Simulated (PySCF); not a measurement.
# What a change does: NMR shielding calculation on C$_{4}$H$_{4}$F$_{2}$

System: C$_{4}$H$_{4}$F$_{2}$, SMILES C=C=CC(F)F.
Method of run 1: GIAO PBE0/6-31G* NMR shielding, non-relativistic, gas phase (PySCF 2.14.0).

The geometry comes from this level: PBE0-D3(BJ)/def2-SVP. Text and figures count atoms from 1; the logs count them from 0 in places.

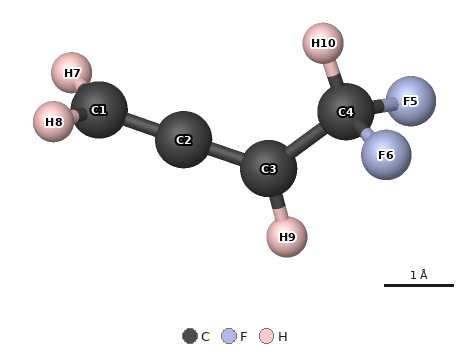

Fig. 1: The structure (ball-and-stick view, seen at a tilt; atoms are numbered from 1 in the order of the input).

**The input, run 1**
```
{"job": {"kind": "nmr", "xc": "PBE0", "basis": "6-31G*", "pop": true}, "charge": 0, "multiplicity": 1}
C      1.967998    -0.279958     0.754634
C      0.836699    -0.366060     0.108546
C     -0.303379    -0.440967    -0.530506
C     -1.429428     0.510639    -0.284367
F     -2.543754    -0.170873     0.066986
F     -1.722877     1.184990    -1.420709
H      2.124198    -0.819417     1.694666
H      2.793381     0.329555     0.372157
H     -0.479280    -1.210829    -1.291684
H     -1.196491     1.241214     0.508683
```

The first line tells a small driver script what to run in PySCF; the rest is the geometry in Å.

Command:
```bash
OMP_NUM_THREADS=1 python <driver script> task.json out
```

Hardware: 1 CPU thread, shared host.

**Output (run 1)**
```
coarse grid: 9000 points
cycle   1  E = -353.9932756113  dE =  8.064e-01  |g| = 7.053e-01  |ddm| = 3.169e+00
cycle   2  E = -353.9261221145  dE =  6.715e-02  |g| = 9.747e-01  |ddm| = 1.113e+00
cycle   3  E = -354.0814722567  dE = -1.554e-01  |g| = 7.570e-02  |ddm| = 6.900e-01
cycle   4  E = -354.0826944658  dE = -1.222e-03  |g| = 3.381e-02  |ddm| = 1.108e-01
cycle   5  E = -354.0829647681  dE = -2.703e-04  |g| = 1.282e-02  |ddm| = 3.992e-02
cycle   6  E = -354.0830090810  dE = -4.431e-05  |g| = 1.643e-03  |ddm| = 1.317e-02
cycle   7  E = -354.0830097640  dE = -6.829e-07  |g| = 4.131e-04  |ddm| = 1.828e-03
final grid: 89528 points
cycle   8  E = -354.0617880346  dE = -2.248e-05  |g| = 7.572e-03  |ddm| = 2.011e-02
cycle   9  E = -354.0617817580  dE =  6.277e-06  |g| = 1.006e-02  |ddm| = 1.411e-02
cycle  10  E = -354.0618001030  dE = -1.835e-05  |g| = 8.672e-04  |ddm| = 7.717e-03
cycle  11  E = -354.0618002694  dE = -1.664e-07  |g| = 2.301e-04  |ddm| = 8.770e-04
cycle  12  E = -354.0618002805  dE = -1.109e-08  |g| = 1.135e-04  |ddm| = 3.007e-04
cycle  13  E = -354.0618002839  dE = -3.441e-09  |g| = 1.233e-05  |ddm| = 1.126e-04
cycle  14  E = -354.0618002839  dE = -3.376e-11  |g| = 4.430e-06  |ddm| = 1.725e-05
converged SCF energy = -354.0618002839

GIAO shielding tensors (ppm)
atom      isotropic    diamagn.    paramagn.     s11        s22        s33       span
  0 C      118.271     270.033    -151.762     36.298    138.108    180.409    144.111
  1 C       -8.889     243.409    -252.298    -24.441    -22.142     19.916     44.356
  2 C      107.854     268.055    -160.200     36.615    126.270    160.679    124.064
  3 C       81.647     243.936    -162.288     64.946     82.878     97.117     32.170
  4 F      316.772     469.464    -152.693    226.031    337.888    386.397    160.366
  5 F      315.523     469.545    -154.022    222.896    337.164    386.509    163.613
  6 H       27.106      30.683      -3.577     25.538     25.911     29.870      4.332
  7 H       27.106      30.701      -3.595     25.538     25.914     29.865      4.327
  8 H       26.639      29.803      -3.165     24.932     26.591     28.393      3.461
  9 H       25.890      28.714      -2.825     24.293     24.739     28.638      4.345
```

Run 2 used a changed input.

**The two runs side by side**

| quantity | run 1 | run 2 |
| --- | --- | --- |
| outcome | converged | converged |
| total energy (hartree) | −354.061800 | −354.225844 |
| HOMO (eV) | −7.94 | −8.27 |
| LUMO (eV) | 0.04 | −0.42 |
| dipole moment (D) | 2.29 | 2.58 |
| shielding of C1 (ppm) | 118.3 | 100.7 |
| shielding of C2 (ppm) | −8.9 | −43.9 |
| shielding of C3 (ppm) | 107.9 | 88.1 |
| shielding of C4 (ppm) | 81.6 | 62.3 |
| shielding of F5 (ppm) | 316.8 | 295.1 |
| shielding of F6 (ppm) | 315.5 | 293.5 |
| shielding of H7 (ppm) | 27.1 | 26.2 |
| SCF iterations | 14 | 14 |
| basis functions | 92 | 250 |
| wall time (shared host) | 6.3 s | 25 s |

Which change of the input explains these differences?

The change (lines with − go, lines with + come):
```diff
-"basis": "6-31G*"
+"basis": "IGLO-III"
```

The total energy of run 2 is 102.9 kcal/mol lower, which measures the change of settings and not a stability. The HOMO goes from −7.94 to −8.27 eV. The LUMO goes from 0.04 to −0.42 eV. The dipole moment goes from 2.29 to 2.58 D. Of all shieldings, the largest change is that of C2, by −35.0 ppm. The number of SCF iterations is the same. The basis functions go from 92 to 250.

**Output (run 2)**
```
coarse grid: 9000 points
cycle   1  E = -354.1385197876  dE =  8.048e-01  |g| = 6.973e-01  |ddm| = 2.159e+00
cycle   2  E = -354.0663347162  dE =  7.219e-02  |g| = 1.012e+00  |ddm| = 6.781e-01
cycle   3  E = -354.2181284350  dE = -1.518e-01  |g| = 7.835e-02  |ddm| = 3.823e-01
cycle   4  E = -354.2191132218  dE = -9.848e-04  |g| = 4.176e-02  |ddm| = 6.220e-02
cycle   5  E = -354.2195067594  dE = -3.935e-04  |g| = 1.394e-02  |ddm| = 2.446e-02
cycle   6  E = -354.2195542639  dE = -4.750e-05  |g| = 2.644e-03  |ddm| = 7.295e-03
cycle   7  E = -354.2195559590  dE = -1.695e-06  |g| = 5.096e-04  |ddm| = 1.580e-03
final grid: 89528 points
cycle   8  E = -354.2258357812  dE = -8.896e-05  |g| = 6.428e-03  |ddm| = 5.011e-02
cycle   9  E = -354.2258325317  dE =  3.249e-06  |g| = 8.017e-03  |ddm| = 6.870e-03
cycle  10  E = -354.2258438928  dE = -1.136e-05  |g| = 1.116e-03  |ddm| = 3.482e-03
cycle  11  E = -354.2258440729  dE = -1.802e-07  |g| = 3.371e-04  |ddm| = 6.284e-04
cycle  12  E = -354.2258440921  dE = -1.913e-08  |g| = 1.507e-04  |ddm| = 1.884e-04
cycle  13  E = -354.2258440977  dE = -5.624e-09  |g| = 2.234e-05  |ddm| = 8.181e-05
cycle  14  E = -354.2258440978  dE = -1.189e-10  |g| = 3.856e-06  |ddm| = 1.517e-05
converged SCF energy = -354.2258440978

GIAO shielding tensors (ppm)
atom      isotropic    diamagn.    paramagn.     s11        s22        s33       span
  0 C      100.669     253.768    -153.099      7.471    125.889    168.647    161.177
  1 C      -43.917     263.390    -307.307    -64.633    -59.697     -7.421     57.212
  2 C       88.079     253.641    -165.562      6.490    112.034    145.712    139.222
  3 C       62.312     248.118    -185.806     44.836     64.269     77.829     32.993
  4 F      295.057     462.214    -167.156    189.479    325.949    369.744    180.265
  5 F      293.470     462.511    -169.040    186.231    325.153    369.027    182.795
  6 H       26.168      29.829      -3.661     24.639     24.755     29.110      4.471
  7 H       26.170      29.833      -3.663     24.641     24.762     29.106      4.465
  8 H       25.754      29.935      -4.181     24.129     25.413     27.721      3.593
  9 H       25.260      29.437      -4.177     23.688     24.502     27.590      3.902
```

Hardware for the timed runs behind this: one thread of Arm Neoverse V1. The machines were shared with other jobs.
